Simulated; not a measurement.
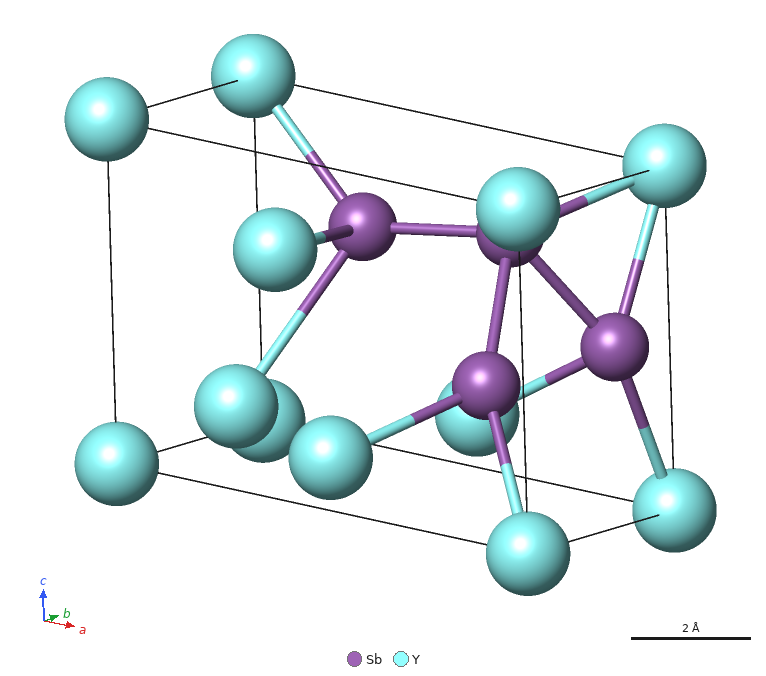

Shown here is a ball-and-stick view of the crystal, taken slightly off an axis. The edges of the simulation cell are marked.

Caption:

Its composition is YSb. The structure is triclinic, space group P1. The atoms show no order inside the cell. One cell contains 4 Y, 4 Sb, 8 atoms in all.

The geometry is that of a made-up disordered cell, without relaxation. The program was used for an electronic-structure calculation on it.

At this level of theory the cell isn't at rest (force components up to 1.2 eV/Å), so its distances can differ from those at equilibrium, the more so the softer the solid.

Run time: the run behind this (8 atoms in its input) took 18 s (wall time) on 2 threads (processor not recorded). The program was a development build.
